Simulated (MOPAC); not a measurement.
# C2H9AsSi (SMILES CC[AsH][SiH3]) at PM6

What is the vertical ionisation energy of C2H9AsSi at PM6? 

Program for the calculation: MOPAC 23.2.5.

8 further runs of the same task are left out: 8 set aside as unsound or not needed.

## (1) The molecule

The species is C2H9AsSi (13 atoms), meant as a singlet with charge 0. As SMILES, `CC[AsH][SiH3]`. Geometry: optimised at PM6. This is one conformer, not always the lowest.

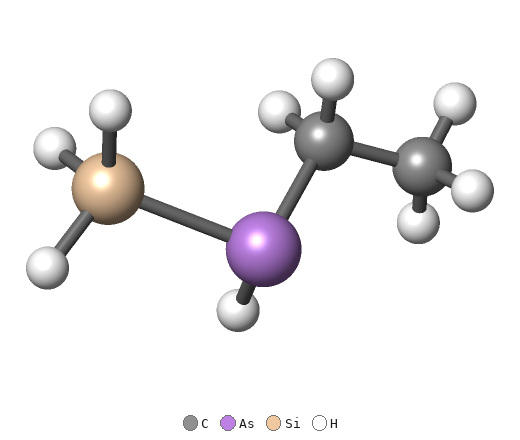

The structure, seen from a chosen angle (carbon grey, arsenic purple, silicon light orange, hydrogen white).

## (2) Vibrational wavenumbers at PM6

The input, input.mop:

```
FORCE THERMO(200,600,200) PM6 AUX(PRECISION=6) T=10M THREADS=1
C2H9AsSi, PM6
CC[AsH][SiH3]
C     -0.277498 1     2.259627 1    -0.173207 1
C     -0.361784 1     0.806554 1     0.292898 1
As     1.147766 1    -0.285883 1    -0.366031 1
Si     0.491052 1    -2.469510 1     0.293118 1
H     -1.103229 1     2.846946 1     0.252340 1
H     -0.351665 1     2.357475 1    -1.263377 1
H      0.651425 1     2.751994 1     0.143040 1
H     -0.376299 1     0.794927 1     1.403535 1
H     -1.355017 1     0.408116 1     0.005451 1
H      0.734820 1    -0.383080 1    -1.825827 1
H      1.447874 1    -3.459775 1    -0.308760 1
H     -0.885718 1    -2.901872 1    -0.114034 1
H      0.564717 1    -2.640067 1     1.782555 1
```

The run is started by

```
mopac input.mop
```

input.out:

```text
MOPAC v23.2.5
PM6 CALCULATION RESULTS
[...]
           Empirical Formula: C2 H9 As Si  =    13 atoms
      MOLECULAR POINT GROUP   :   C1
[...]
 DIPOLE           X         Y         Z       TOTAL
 POINT-CHG.    -0.996     0.807     0.206     1.298
 HYBRID         0.198    -1.093    -0.890     1.423
 SUM           -0.798    -0.286    -0.684     1.089
          GRADIENT NORM =   0.04821
[...]
          ZERO POINT ENERGY      57.438 KCAL/MOL
[...]
 FREQUENCY            37.09         C  1 -- C  2         +23.2% (999.0%)      0.0%
[...]
 FREQUENCY            80.19         Si 4 -- H 11         +26.5% (475.3%)      0.7%
[...]
 FREQUENCY          2684.21         C  1 -- H  5         +62.9% ( 82.0%)     99.4%
[...]
 FREQUENCY          2694.60         C  1 -- H  6         +48.6% ( 72.0%)     98.3%
[...]
 FREQUENCY          2732.17         C  2 -- H  9         +50.7% ( 70.1%)     97.3%
[...]
 FREQUENCY          2782.91         C  1 -- H  6         +34.3% ( 56.5%)     96.0%
[...]
   TEMP. (K)   PARTITION FUNCTION   H.O.F.    ENTHALPY  HEAT CAPACITY ENTROPY
                                   KCAL/MOL   CAL/MOLE    CAL/K/MOL  CAL/K/MOL
 298.00  VIB.     0.2268D+03                  3195.1228    20.6493    21.5005
         ROT.     0.1977D+06                   888.2803     2.9808    27.2139
         INT.     0.4484D+08                  4083.4031    23.6301    48.7144
         TRA.     0.1535D+28                  1480.4672     4.9680    40.6345
         TOT.                        0.930    5563.8702    28.5982    89.3489
 200.00  VIB.     0.3730D+02                  1499.8332    13.9733    14.6906
         ROT.     0.1087D+06                   596.1613     2.9808    26.0252
[...]
           FORCE CONSTANT IN CARTESIAN COORDINATES (Millidynes/A)
    ATOM   CHEMICAL       X               Y               Z
   NUMBER   SYMBOL  FORCE CONSTANT  FORCE CONSTANT  FORCE CONSTANT
      1       C        7.001728        6.159135        6.290963
      2       C        6.503711        4.961439        5.899287
      3      As        2.560801        2.862813        3.384216
      4      Si        3.306888        4.013794        3.973746
      5       H        1.174651        3.650193        0.538180
      6       H        1.274551        1.139736        2.982838
      7       H        1.279639        1.388836        2.725240
      8       H        1.109209        1.430439        2.805134
      9       H        1.118702        1.650714        2.592896
     10       H        0.389830        0.503300        2.713145
[...]
 * JOB ENDED NORMALLY *
[...]
```

It took 0.4 s on 1 thread of Arm Neoverse V1, shared host.

## (3) The doublet cation: the energy at PM6

The input, job.mop:

```
PM6 UHF CHARGE=1 DOUBLET DISP 1SCF AUX(PRECISION=9) THREADS=1
PM6 energy

C -0.277498 1 2.259627 1 -0.173207 1
C -0.361784 1 0.806554 1 0.292898 1
As 1.147766 1 -0.285883 1 -0.366031 1
Si 0.491052 1 -2.469510 1 0.293118 1
H -1.103229 1 2.846946 1 0.252340 1
H -0.351665 1 2.357475 1 -1.263377 1
H 0.651425 1 2.751994 1 0.143040 1
H -0.376299 1 0.794927 1 1.403535 1
H -1.355017 1 0.408116 1 0.005451 1
H 0.734820 1 -0.383080 1 -1.825827 1
H 1.447874 1 -3.459775 1 -0.308760 1
H -0.885718 1 -2.901872 1 -0.114034 1
H 0.564717 1 -2.640067 1 1.782555 1
```

The run is started by

```
mopac job.mop
```

job.out:

```text
MOPAC v23.2.5
PM6 CALCULATION RESULTS
[...]
           Empirical Formula: C2 H9 As Si  =    13 atoms
      MOLECULAR POINT GROUP   :   C1
[...]
     SCF FIELD WAS ACHIEVED
[...]
                              SUM =        193.04678 KCAL/MOL = FINAL HEAT OF FORMATION
          TOTAL ENERGY            =       -557.60200 EV
          ELECTRONIC ENERGY       =      -2030.02465 EV
          CORE-CORE REPULSION     =       1472.42265 EV
          COSMO AREA              =        147.80 SQUARE ANGSTROMS
          COSMO VOLUME            =        142.99 CUBIC ANGSTROMS
          IONIZATION POTENTIAL    =         14.692834 EV
          ALPHA SOMO LUMO (EV)    =        -14.693 -4.971
          BETA  SOMO LUMO (EV)    =        -14.957 -7.923
          NO. OF ALPHA ELECTRONS  =         13
          NO. OF BETA  ELECTRONS  =         12
          MOLECULAR WEIGHT        =        136.1002         POINT GROUP:  C1
[...]
                             CARTESIAN COORDINATES
   1    C       -0.277498000     2.259627000    -0.173207000
   2    C       -0.361784000     0.806554000     0.292898000
   3   As        1.147766000    -0.285883000    -0.366031000
   4   Si        0.491052000    -2.469510000     0.293118000
   5    H       -1.103229000     2.846946000     0.252340000
   6    H       -0.351665000     2.357475000    -1.263377000
   7    H        0.651425000     2.751994000     0.143040000
   8    H       -0.376299000     0.794927000     1.403535000
   9    H       -1.355017000     0.408116000     0.005451000
  10    H        0.734820000    -0.383080000    -1.825827000
  11    H        1.447874000    -3.459775000    -0.308760000
  12    H       -0.885718000    -2.901872000    -0.114034000
  13    H        0.564717000    -2.640067000     1.782555000
[...]
              NET ATOMIC CHARGES AND DIPOLE CONTRIBUTIONS
  ATOM NO.   TYPE          CHARGE      No. of ELECS.   s-Pop       p-Pop       d-Pop
    1          C          -0.417129        4.4171     1.07675     3.34038
    2          C          -0.509444        4.5094     1.09937     3.41008
    3         As           0.637596        4.3624     1.53778     2.81336     0.01127
    4         Si           0.373760        3.6262     1.23543     1.94531     0.44550
    5          H           0.178655        0.8213     0.82134
    6          H           0.160517        0.8395     0.83948
    7          H           0.161026        0.8390     0.83897
    8          H           0.194742        0.8053     0.80526
    9          H           0.205622        0.7944     0.79438
   10          H           0.046486        0.9535     0.95351
   11          H          -0.014643        1.0146     1.01464
   12          H           0.001184        0.9988     0.99882
[...]
 DIPOLE           X         Y         Z       TOTAL
 POINT-CHG.     0.214    -1.988    -0.213     2.011
 HYBRID        -0.262     1.029    -0.387     1.130
 SUM           -0.048    -0.959    -0.600     1.132
[...]
                    (S**2)  =    0.753934
[...]
 * JOB ENDED NORMALLY *
[...]
```

Wall time 0.04 s (1 thread of Arm Neoverse V1, shared host).

## (4) Results

Level: PM6.

| quantity | value |
| --- | --- |
| run 2, PM6: heat of formation | 0.9 kcal/mol |
| run 2, PM6: lowest harmonic wavenumber | 37 cm⁻¹ |
| run 2, PM6: highest harmonic wavenumber | 2783 cm⁻¹ |
| run 2, PM6: zero-point energy | 240.3 kJ/mol |
| doublet cation: total energy | -20.49150 Eh |
| doublet cation: HOMO energy (over α and β) | -14.69 eV |
| doublet cation: LUMO energy (over α and β) | -7.92 eV |
| doublet cation: heat of formation | 193.0 kcal/mol |
| doublet cation: ⟨S²⟩ | 0.754 |
| vertical ionisation energy (to the doublet cation) | 8.331 eV |

The vertical ionisation energy comes to 8.33 eV (192 kcal/mol). All 33 modes (run 2, PM6) are real, so the shape is a minimum at this level.
